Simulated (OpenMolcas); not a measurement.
# AlH2Cl (SMILES [H][Al]([H])[Cl]): methods side by side

The species is AlH2Cl (4 atoms), meant as a singlet with charge 0. SMILES: `[H][Al]([H])[Cl]`. The shape comes from GFN2-xTB, which is rough for such elements, and wasn't checked as a minimum.

```xyz
4

Al    0.0498    0.0829   -0.0022
H     1.5870    0.1095    0.0133
H    -0.6511    1.4514   -0.0195
Cl   -0.9857   -1.6439    0.0084
```

Each level gives the energy change with the Al1–H2 bond stretched from 1.538 to 2.306 Å (eV). The values are calculated.

```tsv
level	kind	program	value (eV)	less FCI/STO-3G	CPU time (all runs)
SVWN5/STO-3G (restricted)	LDA	OpenMolcas	2.98	-0.01	5.5 s
r2SCAN/STO-3G (restricted)	meta-GGA	OpenMolcas	3.12	+0.13	7.3 s
M06-2X/STO-3G (restricted)	hybrid meta-GGA	OpenMolcas	3.42	+0.43	7.2 s
B2PLYP/STO-3G (restricted)	double hybrid	OpenMolcas	3.31	+0.32	5.9 s
MP2/STO-3G (restricted)	perturbation theory	OpenMolcas	3.52	+0.53	3 s
MRCI(2,2)/STO-3G	multireference	OpenMolcas	3.00	+0.01	3.4 s
ACPF/STO-3G (restricted)	coupled cluster or CI	OpenMolcas	2.87	-0.12	3.2 s
FCI/STO-3G	exact in the basis	OpenMolcas	2.99	0.00	7.5 s
```

FCI/STO-3G is exact within its basis and frozen core, so for wave-function methods in that basis the difference is their error; functionals converge differently with the basis, so for them it is only a difference. The first shape isn't each level's own minimum. The values span 2.87 to 3.52 eV. All rows use very small basis sets, so even the best lies far from the true value. Times are those of the runs behind each value, whatever else they computed, on shared processors of several kinds: orders of magnitude only.

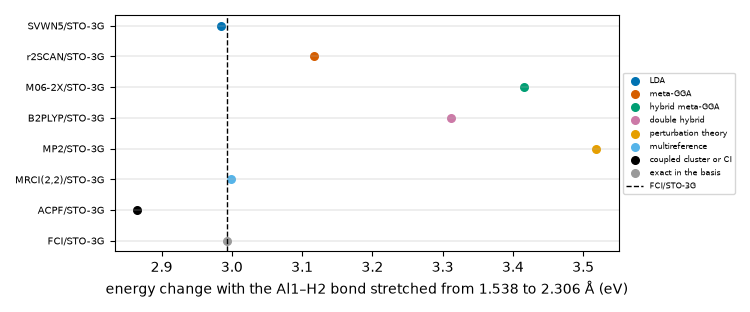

The values of the table, level by level.

Hardware used for the timed runs behind this: one thread of AMD EPYC 9R45 (Zen 5) or Intel Xeon Platinum 8375C (Ice Lake). The hosts were shared with other jobs.
